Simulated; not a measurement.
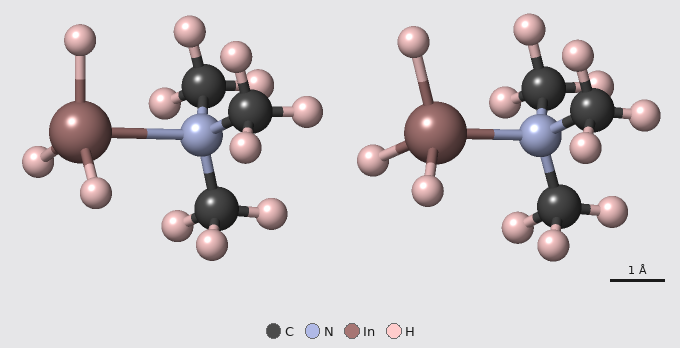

Two geometries of C3H12InN (coarse preliminary run), drawn at one scale. One is the start of a relaxation, the other its converged end. The picture is a ball-and-stick view, seen at a tilt.

Level of theory: RKS PBE-D4/def2-SVP. Settings: force threshold 0.03 eV/Å; at most 200 steps.

Q: Which one is relaxed?

A: The left one is the relaxed one. The start comes from a force field. After 4 geometry steps the energy has fallen by 26.5 kcal/mol. The largest force component goes from 4.9 to 0.013 eV/Å. The In atom moves most after the best rigid fit: 0.30 Å. By element the largest moves are In 0.30 Å, H 0.16 Å, C 0.07 Å, N 0.03 Å. Near-neighbour distances that change, for instance: In–N 2.108 → 2.435 Å, C–H 1.196 → 1.107 Å, C–H 1.032 → 1.116 Å, C–H 1.172 → 1.107 Å. Bond angles that change, for instance: N–In–H 110.8° → 96.0°, N–In–H 109.8° → 95.9°, N–In–H 109.3° → 96.0°. The run took 11 s on 4 threads of Arm Neoverse V2, with other jobs on the host.
